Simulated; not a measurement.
# Calculations on C$_{2}$H$_{7}$BOSi

Part 1: Relaxation

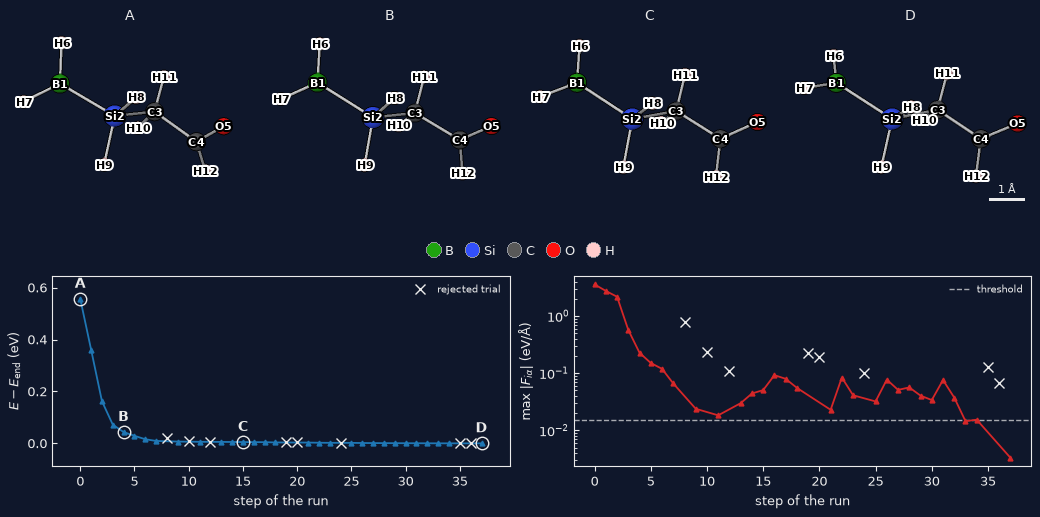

Frames of a relaxation of C2H7BOSi, marked on the history of the run. The picture is a ball-and-stick view, seen from a free direction.

The run was meant to prepare an end point of a later path (torsion) calculation, from a guessed geometry; whether the relaxed structure still is that end point isn't judged here.

The calculation used an electronic-structure code, RKS B3LYP-D4/STO-3G. Set-up: no spin polarisation; force threshold 0.015 eV/Å; at most 40 steps.

> Describe the path.

Over 29 accepted moves (37 points after the start) the energy falls by 0.557 eV. Largest force component: 3.6 eV/Å at the start, 0.0033 eV/Å at the end. The line search rejected the trial steps at points 8, 10, 12, 19, 20, 24, 35, 36 of the run, counted from 0. The forces were under the threshold at step 33 (counted from 0), but the run went on from there. The largest move after the best rigid fit is that of H7, 0.81 Å. Largest moves by element: H 0.81 Å, O 0.56 Å, C 0.16 Å, Si 0.15 Å, B 0.11 Å. Among the contacts that change: B1–Si2 1.896 → 1.964 Å, B1–H6 1.241 → 1.174 Å, C4–H12 1.062 → 1.129 Å, Si2–H9 1.480 → 1.448 Å. Bond angles that change, for instance: C3–C4–H12 123.4° → 113.2°, C3–C4–O5 115.3° → 125.1°, C4–C3–H10 104.5° → 108.4°. Among other motions, groups turn about B1–Si2 by about 50°, C3–C4 by about 40°. From step 0 to 4: O5 moves most (0.26 Å), energy −0.513 eV. From step 4 to 15: H12 moves most (0.49 Å), energy −0.039 eV. From step 15 to 37: H atoms move most (0.54 Å), energy −0.005 eV.

```json
{"step": "0", "E − E(0), eV": "0.0000", "largest force component, eV/Å": "3.5721", "note": ""}
{"step": "1", "E − E(0), eV": "-0.1957", "largest force component, eV/Å": "2.7493", "note": ""}
{"step": "2", "E − E(0), eV": "-0.3943", "largest force component, eV/Å": "2.1736", "note": ""}
{"step": "3", "E − E(0), eV": "-0.4847", "largest force component, eV/Å": "0.5705", "note": ""}
{"step": "4", "E − E(0), eV": "-0.5132", "largest force component, eV/Å": "0.2280", "note": ""}
{"step": "5", "E − E(0), eV": "-0.5277", "largest force component, eV/Å": "0.1512", "note": ""}
{"step": "6", "E − E(0), eV": "-0.5409", "largest force component, eV/Å": "0.1195", "note": ""}
{"step": "7", "E − E(0), eV": "-0.5474", "largest force component, eV/Å": "0.0663", "note": ""}
{"step": "8", "E − E(0), eV": "-0.5347", "largest force component, eV/Å": "0.7980", "note": "rejected"}
{"step": "9", "E − E(0), eV": "-0.5498", "largest force component, eV/Å": "0.0240", "note": ""}
{"step": "10", "E − E(0), eV": "-0.5478", "largest force component, eV/Å": "0.2394", "note": "rejected"}
{"step": "11", "E − E(0), eV": "-0.5507", "largest force component, eV/Å": "0.0184", "note": ""}
{"step": "13", "E − E(0), eV": "-0.5511", "largest force component, eV/Å": "0.0301", "note": ""}
{"step": "14", "E − E(0), eV": "-0.5513", "largest force component, eV/Å": "0.0443", "note": ""}
{"step": "16", "E − E(0), eV": "-0.5519", "largest force component, eV/Å": "0.0927", "note": ""}
{"step": "17", "E − E(0), eV": "-0.5521", "largest force component, eV/Å": "0.0799", "note": ""}
{"step": "19", "E − E(0), eV": "-0.5525", "largest force component, eV/Å": "0.2256", "note": "rejected"}
{"step": "20", "E − E(0), eV": "-0.5498", "largest force component, eV/Å": "0.1903", "note": "rejected"}
{"step": "21", "E − E(0), eV": "-0.5536", "largest force component, eV/Å": "0.0230", "note": ""}
{"step": "23", "E − E(0), eV": "-0.5546", "largest force component, eV/Å": "0.0412", "note": ""}
{"step": "24", "E − E(0), eV": "-0.5544", "largest force component, eV/Å": "0.1000", "note": "rejected"}
{"step": "26", "E − E(0), eV": "-0.5553", "largest force component, eV/Å": "0.0774", "note": ""}
{"step": "27", "E − E(0), eV": "-0.5556", "largest force component, eV/Å": "0.0512", "note": ""}
{"step": "28", "E − E(0), eV": "-0.5558", "largest force component, eV/Å": "0.0566", "note": ""}
{"step": "30", "E − E(0), eV": "-0.5561", "largest force component, eV/Å": "0.0340", "note": ""}
{"step": "31", "E − E(0), eV": "-0.5562", "largest force component, eV/Å": "0.0762", "note": ""}
{"step": "33", "E − E(0), eV": "-0.5565", "largest force component, eV/Å": "0.0145", "note": ""}
{"step": "34", "E − E(0), eV": "-0.5566", "largest force component, eV/Å": "0.0154", "note": ""}
{"step": "36", "E − E(0), eV": "-0.5564", "largest force component, eV/Å": "0.0684", "note": "rejected"}
{"step": "37", "E − E(0), eV": "-0.5566", "largest force component, eV/Å": "0.0033", "note": ""}
```

Limits of the set-up: STO-3G is a minimal basis, so the numbers are rough.

Part 2: Relaxation

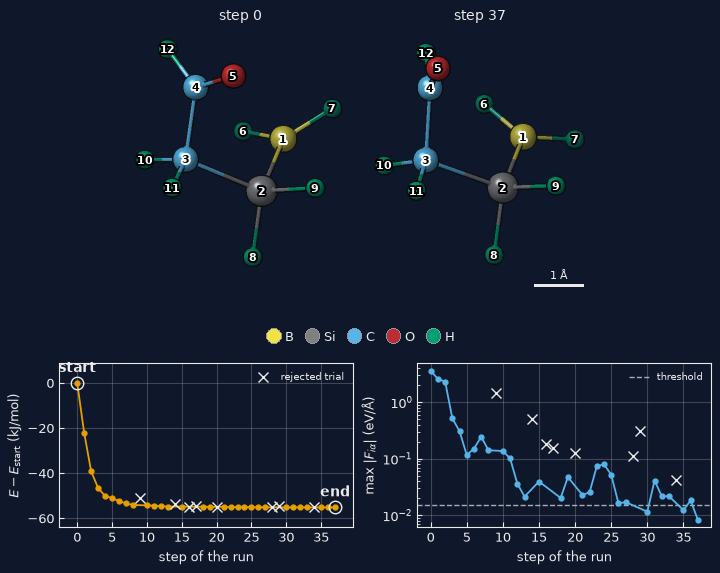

First and last geometry of a relaxation of C₂H₇BOSi, with the history of the run. The picture is a ball-and-stick view, seen from a free direction.

The run was meant to prepare an end point of a later path (torsion) calculation, from a guessed geometry; whether the relaxed structure still is that end point isn't judged here.

The calculation used RKS B3LYP-D4/STO-3G. Settings: no spin polarisation; force threshold 0.015 eV/Å; at most 40 steps.

Read the history and describe the run.

Answer. It converged. The energy falls by 55.1 kJ/mol in 29 accepted moves (37 points after the start). Largest force component: 3.6 eV/Å at the start, 0.0083 eV/Å at the end. The line search rejected the trial steps at points 9, 14, 16, 17, 20, 28, 29, 34 of the run, counted from 0. The forces were under the threshold at step 30 (counted from 0), but the run went on from there. H7 moves most after the best rigid fit: 0.84 Å. Largest moves by element: H 0.84 Å, O 0.81 Å, C 0.18 Å, B 0.13 Å, Si 0.08 Å. Among the contacts that change: B1–Si2 1.896 → 1.964 Å, B1–H6 1.241 → 1.174 Å, C4–H12 1.062 → 1.129 Å, Si2–H9 1.480 → 1.447 Å. Among the angles between lasting bonds that change: C3–C4–H12 123.4° → 113.1°, C3–C4–O5 115.3° → 125.2°, C4–C3–H10 104.6° → 108.4°. Among other motions, groups turn about B1–Si2 by about 40°, C3–C4 by about 40°.

| step | E − E(0), kJ/mol | largest force component, eV/Å | note |
| --- | --- | --- | --- |
| 0 | 0.00 | 3.6374 |  |
| 1 | -22.12 | 2.5872 |  |
| 2 | -39.13 | 2.3335 |  |
| 3 | -46.54 | 0.5227 |  |
| 4 | -50.03 | 0.3075 |  |
| 5 | -51.03 | 0.1170 |  |
| 6 | -52.31 | 0.1524 |  |
| 7 | -53.34 | 0.2463 |  |
| 8 | -54.01 | 0.1423 |  |
| 9 | -50.79 | 1.4740 | rejected |
| 10 | -54.22 | 0.1375 |  |
| 11 | -54.36 | 0.1021 |  |
| 13 | -54.71 | 0.0215 |  |
| 14 | -53.60 | 0.5015 | rejected |
| 16 | -54.73 | 0.1840 | rejected |
| 17 | -54.52 | 0.1587 | rejected |
| 19 | -54.86 | 0.0477 |  |
| 20 | -54.86 | 0.1246 | rejected |
| 21 | -54.91 | 0.0231 |  |
| 23 | -54.96 | 0.0737 |  |
| 24 | -55.00 | 0.0806 |  |
| 26 | -55.04 | 0.0164 |  |
| 27 | -55.07 | 0.0172 |  |
| 28 | -55.04 | 0.1131 | rejected |
| 30 | -55.09 | 0.0117 |  |
| 31 | -55.10 | 0.0415 |  |
| 33 | -55.11 | 0.0219 |  |
| 34 | -55.10 | 0.0419 | rejected |
| 36 | -55.12 | 0.0184 |  |
| 37 | -55.12 | 0.0083 |  |

Limits of the set-up: STO-3G is a minimal basis, so the numbers are rough.

Part 3: Path

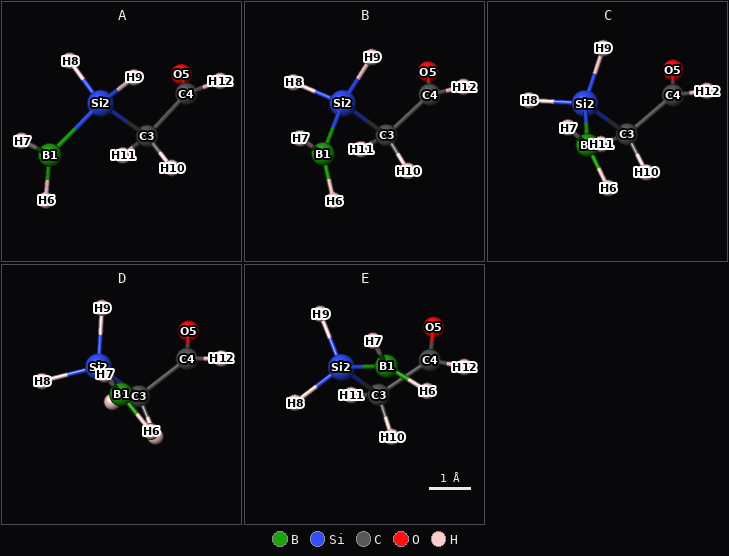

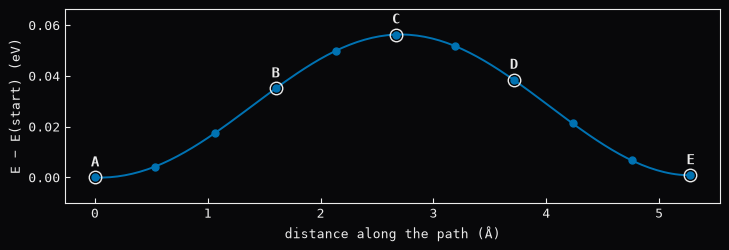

A nudged-elastic-band calculation for C₂H₇BOSi. Images are numbered from 0 (start) to 10 (end). Frames A to E are images 0, 3, 5, 7, 10. A ball-and-stick model, seen from a free direction.

Computed with RKS B3LYP-D4/STO-3G. Settings: 9 movable images; climbing image; force threshold 0.05 eV/Å; iteration limit 60; starting path by image-dependent pair potential.

**What happens along the path, and what is the barrier?**

The two ends have nearly the same energy, and the highest point, image 5, lies 0.056 eV above the start. The motion is a rotation about the Si2–C3 bond by about 120°. No bond forms or breaks between the ends. The band converged in 6 iterations. The largest component of the band force went from 1.1 to 0.037 eV/Å. The climbing image converged on the top of the path. Its vibrational analysis gives one imaginary mode (61i cm⁻¹), as a transition state must have.

Limits of the set-up: STO-3G is a minimal basis, so the numbers are rough.

Cost: 2.3 min on 1 thread of Arm Neoverse V1, with other jobs on the host, peak memory 0.1 GiB.
